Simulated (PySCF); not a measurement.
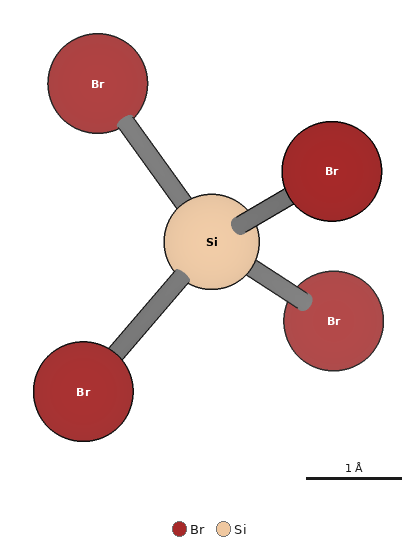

**Figure 1.** The structure as given in the input (ball-and-stick view, seen at a tilt). Bond lengths as drawn: Br–Si 2.21 Å.

NMR shielding calculation, with input and output: SiBr₄

System: SiBr₄ (tetrabromosilane), SMILES Br[Si](Br)(Br)Br.
Method: GIAO TPSS/pcSseg-0 NMR shielding, non-relativistic, gas phase (PySCF 2.14.0).

The run did not end well. The geometry comes from this level: GFN2-xTB.

Input file
```
{"job": {"kind": "nmr", "xc": "TPSS", "basis": "pcSseg-0", "pop": true, "scf": {"diis": false, "max_cycle": 97}}, "charge": 0, "multiplicity": 1}
Br     0.522347    -1.647560    -1.379629
Si     0.001754     0.000752    -0.003270
Br    -0.882864     1.667764    -1.152229
Br     1.825092     0.703199     1.027877
Br    -1.457707    -0.721302     1.490066
```

The first line tells a small driver script what to run in PySCF; the rest is the geometry in Å.

Run on 1 CPU thread, shared host.

Launch command:
```bash
OMP_NUM_THREADS=1 python <driver script> task.json out
```

Output
```
final grid: 64224 points
cycle   1  E = -10573.9178301850  dE = -6.113e+00  |g| = 6.101e-01  |ddm| = 3.188e+00
cycle   2  E = -10573.7377873274  dE =  1.800e-01  |g| = 8.999e-01  |ddm| = 2.849e+00
cycle   3  E = -10573.5314445122  dE =  2.063e-01  |g| = 1.079e+00  |ddm| = 3.919e+00
cycle   4  E = -10572.6390089863  dE =  8.924e-01  |g| = 2.013e+00  |ddm| = 5.928e+00
cycle   5  E = -10572.5931661380  dE =  4.584e-02  |g| = 1.797e+00  |ddm| = 6.983e+00
cycle   6  E = -10570.4495451959  dE =  2.144e+00  |g| = 3.153e+00  |ddm| = 8.784e+00
cycle   7  E = -10571.7410049604  dE = -1.291e+00  |g| = 2.400e+00  |ddm| = 9.398e+00
cycle   8  E = -10568.8077724809  dE =  2.933e+00  |g| = 3.714e+00  |ddm| = 1.039e+01
cycle   9  E = -10571.2966335060  dE = -2.489e+00  |g| = 2.772e+00  |ddm| = 1.076e+01
cycle  10  E = -10568.0725312691  dE =  3.224e+00  |g| = 3.917e+00  |ddm| = 1.121e+01
[... 77 cycles left out ...]
cycle  88  E = -10567.6237022867  dE =  3.372e+00  |g| = 4.034e+00  |ddm| = 1.177e+01
cycle  89  E = -10570.9953514149  dE = -3.372e+00  |g| = 3.032e+00  |ddm| = 1.177e+01
cycle  90  E = -10567.6237022864  dE =  3.372e+00  |g| = 4.034e+00  |ddm| = 1.177e+01
cycle  91  E = -10570.9953514148  dE = -3.372e+00  |g| = 3.032e+00  |ddm| = 1.177e+01
cycle  92  E = -10567.6237022861  dE =  3.372e+00  |g| = 4.034e+00  |ddm| = 1.177e+01
cycle  93  E = -10570.9953514148  dE = -3.372e+00  |g| = 3.032e+00  |ddm| = 1.177e+01
cycle  94  E = -10567.6237022859  dE =  3.372e+00  |g| = 4.034e+00  |ddm| = 1.177e+01
cycle  95  E = -10570.9953514147  dE = -3.372e+00  |g| = 3.032e+00  |ddm| = 1.177e+01
cycle  96  E = -10567.6237022857  dE =  3.372e+00  |g| = 4.034e+00  |ddm| = 1.177e+01
cycle  97  E = -10570.9953514147  dE = -3.372e+00  |g| = 3.032e+00  |ddm| = 1.177e+01
SCF not converged, last energy = -10570.9953514147
```

What the run reported

```json
{"quantity": "outcome", "value": "not converged"}
{"quantity": "total energy", "value": "−10570.995351 hartree"}
{"quantity": "HOMO", "value": "−4.39 eV"}
{"quantity": "LUMO", "value": "8.48 eV"}
{"quantity": "dipole moment", "value": "0.01 D"}
{"quantity": "wall time", "value": "62 s"}
{"quantity": "peak memory", "value": "0.42 GiB"}
```

What went wrong

Some settings of this run were drawn to be unusual or wrong. The run did not converge. At least one of its steps failed, so the values that rest on that step are not results. Spin–orbit coupling is left out, which matters for the heavy atoms.

Hardware used: one thread of Arm Neoverse V2. The machine was shared with other jobs.
